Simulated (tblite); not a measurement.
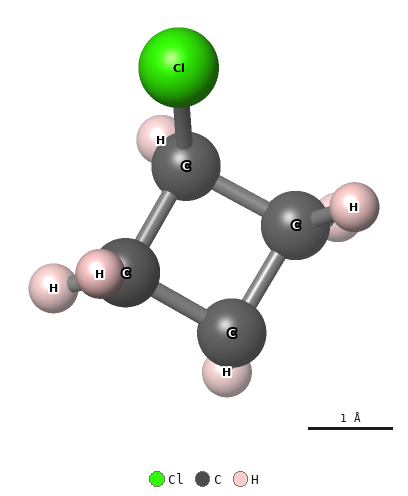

Fig. 1: The structure as given in the input (ball-and-stick view, seen at a tilt). Bond lengths as drawn: C–C 1.50 to 1.52 Å, C–Cl 1.75 Å and C–H 1.10 to 1.13 Å.

**Geometry relaxation, with input and output: C₄H₆Cl**

C₄H₆Cl, multiplicity 2, SMILES ClC1C[CH]C1, computed with GFN2-xTB geometry optimisation, gas phase (tblite 0.8.0).

It belongs to a series of runs on one base structure; here: H removed from sp3 C.

Input:
```
{"job": {"kind": "relax", "xc": "GFN2-xTB", "basis": "xTB"}, "charge": 0, "multiplicity": 2}
Cl    -0.075400     2.350700    -0.211700
C     -0.002500     0.720100     0.424400
C      1.078500    -0.092700    -0.278400
C      0.006700    -1.107300    -0.573900
C     -1.084600    -0.175700    -0.101000
H      0.077300     0.600700     1.517800
H      1.502300     0.431700    -1.167100
H      1.879200    -0.390400     0.416500
H      0.063100    -1.971600     0.158300
H     -1.715700    -0.617300     0.686500
H     -1.723500     0.254600    -0.897400
```

The first line tells a small driver script what to run in tblite; the rest is the geometry in Å.

Hardware: 1 CPU thread, shared host.

Run as:
```bash
OMP_NUM_THREADS=1 python <driver script> task.json out
```

What the program printed:
```
step      E/eV     max force
  0    -436.88360    2.524
  1    -437.03149    1.131
  2    -437.10748    1.072
  3    -437.18387    0.988
  4    -437.26100    0.835
  5    -437.30567    0.648
  6    -437.32720    0.395
  7    -437.34556    0.323
  8    -437.36042    0.377
  9    -437.37414    0.436
 10    -437.38455    0.355
 11    -437.39122    0.226
 12    -437.39631    0.183
 13    -437.40055    0.146
 14    -437.40349    0.120
 15    -437.40533    0.120
 16    -437.40661    0.083
 17    -437.40739    0.065
 18    -437.40780    0.052
 19    -437.40812    0.057
 20    -437.40845    0.063
 21    -437.40875    0.047
 22    -437.40903    0.056
 23    -437.40933    0.059
 24    -437.40974    0.091
 25    -437.41034    0.126
 26    -437.41120    0.134
 27    -437.41235    0.103
 28    -437.41380    0.116
 29    -437.41541    0.107
 30    -437.41657    0.167
 31    -437.41751    0.097
 32    -437.41812    0.068
 33    -437.41904    0.080
 34    -437.41967    0.092
 35    -437.42082    0.085
 36    -437.42137    0.073
 37    -437.42162    0.073
 38    -437.42193    0.063
 39    -437.42228    0.041
 40    -437.42248    0.024
 41    -437.42254    0.015
 42    -437.42257    0.021
 43    -437.42260    0.026
 44    -437.42265    0.022
 45    -437.42267    0.013
 46    -437.42268    0.009
```

Trajectory as extended XYZ (Å, eV, eV/Å), 10 of the 47 frames kept, from step=0 to step=46:
```
11
Properties=species:S:1:pos:R:3:forces:R:3 step=0 energy=-436.88360
Cl   -0.0754    2.3507   -0.2117   -0.1080   0.7270   0.4530
C    -0.0025    0.7201    0.4244    0.3900   0.1580   0.1160
C     1.0785   -0.0927   -0.2784    0.8080   0.2070  -0.4300
C     0.0067   -1.1073   -0.5739    0.1070  -1.0240   2.3050
C    -1.0846   -0.1757   -0.1010   -1.2930  -0.6520  -0.7090
H     0.0773    0.6007    1.5178    0.0120   0.7980  -0.3290
H     1.5023    0.4317   -1.1671   -0.2290  -0.4340   0.6530
H     1.8792   -0.3904    0.4165    0.0170  -0.1380  -0.5910
H     0.0631   -1.9716    0.1583    0.0820   0.3150  -1.5170
H    -1.7157   -0.6173    0.6865   -0.1270   0.1670  -0.4210
H    -1.7235    0.2546   -0.8974    0.3410  -0.1250   0.4710
11
Properties=species:S:1:pos:R:3:forces:R:3 step=5 energy=-437.30567
Cl   -0.0969    2.4581   -0.1162   -0.0560  -0.0850  -0.0040
C    -0.0069    0.7490    0.3952    0.0340   0.3190   0.2890
C     1.0874   -0.1028   -0.2565   -0.0230   0.0570   0.0540
C     0.0243   -1.1295   -0.4091   -0.1330  -0.4060  -0.4870
C    -1.1048   -0.2097   -0.0980    0.0800   0.2600   0.2350
H     0.0790    0.7494    1.4748   -0.0280   0.0990   0.2510
H     1.4865    0.3778   -1.1475   -0.1330  -0.1650  -0.2560
H     1.9372   -0.4179    0.3461    0.0920   0.1530   0.2010
H     0.0956   -2.1067    0.0337    0.0150  -0.1210  -0.1840
H    -1.7965   -0.6028    0.6503   -0.0800   0.1790   0.0640
H    -1.6995    0.2378   -0.8989    0.2320  -0.2880  -0.1620
11
Properties=species:S:1:pos:R:3:forces:R:3 step=10 energy=-437.38455
Cl   -0.1143    2.4697   -0.1003    0.0060  -0.1130  -0.0490
C     0.0039    0.7701    0.4300   -0.0790  -0.0730  -0.0510
C     1.0774   -0.1079   -0.2442    0.0100   0.0650   0.0610
C     0.0159   -1.1466   -0.4243    0.1010   0.0080   0.3400
C    -1.0856   -0.2010   -0.0672   -0.0300  -0.0370  -0.0010
H     0.0782    0.8055    1.5201    0.0470  -0.1000  -0.1390
H     1.4427    0.3222   -1.1797   -0.0540   0.0210   0.0210
H     1.9460   -0.3825    0.3602   -0.0420   0.0340   0.0010
H     0.0994   -2.1552   -0.0501   -0.0560   0.0570  -0.2090
H    -1.8228   -0.5502    0.6593    0.0430   0.0500   0.0640
H    -1.6352    0.1785   -0.9299    0.0540   0.0870  -0.0380
11
Properties=species:S:1:pos:R:3:forces:R:3 step=15 energy=-437.40533
Cl   -0.1243    2.4609   -0.1073   -0.0100   0.0740  -0.0940
C    -0.0024    0.7755    0.4319    0.0620  -0.0160   0.0040
C     1.0756   -0.1019   -0.2263    0.0070  -0.0670  -0.0070
C     0.0243   -1.1476   -0.3603   -0.0310   0.0080  -0.0520
C    -1.0845   -0.2021   -0.0527    0.0150  -0.0060   0.0090
H     0.0875    0.8092    1.5156   -0.0090  -0.0460   0.0510
H     1.4101    0.3015   -1.1867    0.0220   0.0220   0.0550
H     1.9543   -0.3540    0.3700    0.0280   0.0750   0.0130
H     0.0927   -2.1921   -0.1384   -0.0060  -0.0590  -0.0230
H    -1.8345   -0.5140    0.6761   -0.0300   0.0170  -0.0150
H    -1.5934    0.1671   -0.9479   -0.0470  -0.0020   0.0580
11
Properties=species:S:1:pos:R:3:forces:R:3 step=20 energy=-437.40845
Cl   -0.1242    2.4609   -0.1245    0.0140  -0.0610   0.0020
C     0.0013    0.7736    0.4328   -0.0220   0.0270   0.0000
C     1.0768   -0.1064   -0.2231    0.0060   0.0210   0.0060
C     0.0237   -1.1504   -0.3621   -0.0050  -0.0100  -0.0030
C    -1.0827   -0.2031   -0.0498   -0.0150   0.0100   0.0020
H     0.0877    0.8018    1.5183   -0.0040   0.0380  -0.0090
H     1.4132    0.3047   -1.1783    0.0180   0.0010  -0.0120
H     1.9594   -0.3397    0.3746    0.0120  -0.0180   0.0230
H     0.0882   -2.1996   -0.1528   -0.0050   0.0120  -0.0330
H    -1.8378   -0.5081    0.6773    0.0140  -0.0190   0.0170
H    -1.6001    0.1691   -0.9384   -0.0130   0.0000   0.0060
11
Properties=species:S:1:pos:R:3:forces:R:3 step=26 energy=-437.41120
Cl   -0.1169    2.4416   -0.1560   -0.0170   0.1260  -0.0410
C     0.0008    0.7756    0.4351   -0.0030  -0.0040  -0.0070
C     1.0809   -0.1071   -0.2124   -0.0320  -0.0050   0.0150
C     0.0222   -1.1455   -0.3647    0.0370  -0.0180  -0.0040
C    -1.0853   -0.2034   -0.0407    0.0360  -0.0400   0.0020
H     0.0823    0.8296    1.5202    0.0080  -0.0150  -0.0120
H     1.4298    0.3034   -1.1666   -0.0130  -0.0170   0.0570
H     1.9618   -0.3362    0.3948   -0.0800  -0.0450  -0.0200
H     0.0795   -2.2043   -0.2094    0.0040   0.0210  -0.0260
H    -1.8298   -0.5185    0.6951    0.0400   0.0040   0.0030
H    -1.6199    0.1675   -0.9213    0.0190  -0.0070   0.0340
11
Properties=species:S:1:pos:R:3:forces:R:3 step=31 energy=-437.41751
Cl   -0.1072    2.4379   -0.2379   -0.0440  -0.0720   0.0480
C    -0.0028    0.7913    0.4331    0.0130   0.0070  -0.0360
C     1.0792   -0.1089   -0.1865    0.0170  -0.0170  -0.0190
C     0.0231   -1.1355   -0.3801   -0.0320   0.0240  -0.0120
C    -1.0817   -0.2097   -0.0193   -0.0040   0.0290   0.0070
H     0.0711    0.8924    1.5157    0.0150   0.0050  -0.0360
H     1.4684    0.2986   -1.1234    0.0370   0.0270  -0.0190
H     1.9338   -0.3645    0.4429    0.0080  -0.0110   0.0570
H     0.0673   -2.2031   -0.3409    0.0280  -0.0320  -0.0110
H    -1.7862   -0.5544    0.7418   -0.0170   0.0570   0.0270
H    -1.6598    0.1587   -0.8715   -0.0200  -0.0180  -0.0050
11
Properties=species:S:1:pos:R:3:forces:R:3 step=36 energy=-437.42137
Cl   -0.1177    2.4117   -0.3036   -0.0290   0.0410  -0.0200
C    -0.0011    0.7980    0.4243   -0.0210   0.0060   0.0080
C     1.0836   -0.1166   -0.1682   -0.0090   0.0250   0.0100
C     0.0204   -1.1293   -0.3926    0.0100   0.0610   0.0070
C    -1.0802   -0.2136    0.0023   -0.0050  -0.0050  -0.0010
H     0.0699    0.9473    1.5000    0.0260  -0.0280   0.0290
H     1.5162    0.2966   -1.0851    0.0520  -0.0490   0.0140
H     1.9042   -0.3853    0.5039   -0.0020  -0.0040  -0.0350
H     0.0619   -2.1935   -0.4766   -0.0010  -0.0420  -0.0050
H    -1.7517   -0.5545    0.7955   -0.0110   0.0030   0.0060
H    -1.7000    0.1418   -0.8261   -0.0110  -0.0080  -0.0120
11
Properties=species:S:1:pos:R:3:forces:R:3 step=41 energy=-437.42254
Cl   -0.1294    2.4145   -0.3085   -0.0070  -0.0010   0.0060
C    -0.0025    0.8013    0.4226    0.0060   0.0020  -0.0040
C     1.0834   -0.1149   -0.1674    0.0040  -0.0030  -0.0030
C     0.0199   -1.1259   -0.3937   -0.0010   0.0040   0.0020
C    -1.0817   -0.2129    0.0048    0.0050   0.0020   0.0030
H     0.0759    0.9475    1.4992   -0.0010   0.0010  -0.0060
H     1.5340    0.2882   -1.0798    0.0010  -0.0100  -0.0060
H     1.8989   -0.3910    0.5077   -0.0040   0.0100   0.0100
H     0.0636   -2.1904   -0.4899   -0.0120   0.0020  -0.0010
H    -1.7502   -0.5501    0.8028    0.0020  -0.0110  -0.0100
H    -1.7064    0.1363   -0.8236    0.0050   0.0030   0.0090
11
Properties=species:S:1:pos:R:3:forces:R:3 step=46 energy=-437.42268
Cl   -0.1325    2.4117   -0.3181   -0.0020   0.0040   0.0000
C    -0.0019    0.8032    0.4212   -0.0020  -0.0010   0.0000
C     1.0844   -0.1154   -0.1648   -0.0010  -0.0020   0.0010
C     0.0200   -1.1241   -0.3954   -0.0010  -0.0050   0.0020
C    -1.0805   -0.2133    0.0083   -0.0020  -0.0020  -0.0030
H     0.0760    0.9555    1.4968    0.0050   0.0020   0.0020
H     1.5427    0.2833   -1.0752    0.0000   0.0000  -0.0020
H     1.8939   -0.3914    0.5176    0.0040   0.0010   0.0030
H     0.0589   -2.1869   -0.5096    0.0000  -0.0010  -0.0010
H    -1.7441   -0.5551    0.8083    0.0010  -0.0010   0.0040
H    -1.7114    0.1352   -0.8151   -0.0020   0.0050  -0.0070
```

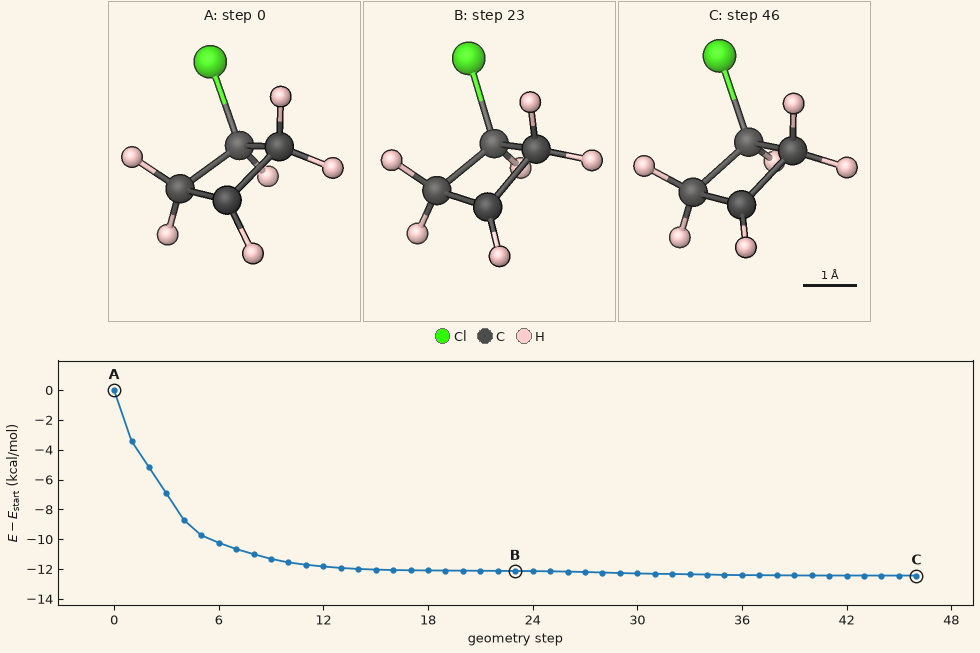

Fig. 2: Frames of the relaxation (ball-and-stick view, seen at a tilt) above the curves, on which the letters mark them (steps are counted from 0).

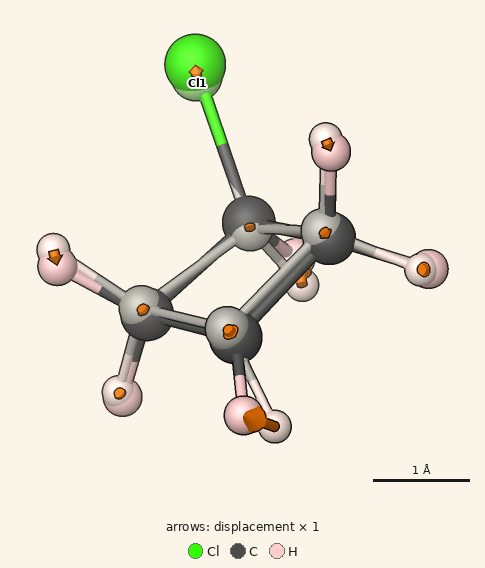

Fig. 3: Start (faint) and end (solid) with the displacements as orange arrows, at true length (ball-and-stick view, seen at a tilt). The two geometries are laid on each other by the best rigid fit. The energy falls by 12.4 kcal/mol in 46 geometry steps. The largest force component goes from 2.3 to 0.007 eV/Å. The atom that moves furthest after the best rigid fit is H9 (0.71 Å). By element the largest moves are H 0.71 Å, C 0.17 Å, Cl 0.13 Å. Distances before and after: C4–H9 1.134 → 1.070 Å, C2–C5 1.500 → 1.539 Å, Cl1–C2 1.752 → 1.775 Å, C3–H7 1.116 → 1.094 Å. Among the angles that change: C5–C4–H9 107.7° → 131.7°, C3–C4–H9 110.6° → 131.7°, Cl1–C2–H6 117.6° → 106.8°. (Atoms are counted from 1 in the order of the input.)

Key numbers:

```csv
quantity,value
outcome,converged
total energy,−437.4227 eV
peak memory,0.18 GiB
```

Run time: the GFN2-xTB geometry optimisation behind this (11 atoms in its input) took 0.15 s of wall time on one thread of Arm Neoverse V2. The machine was shared, so the time is rough.
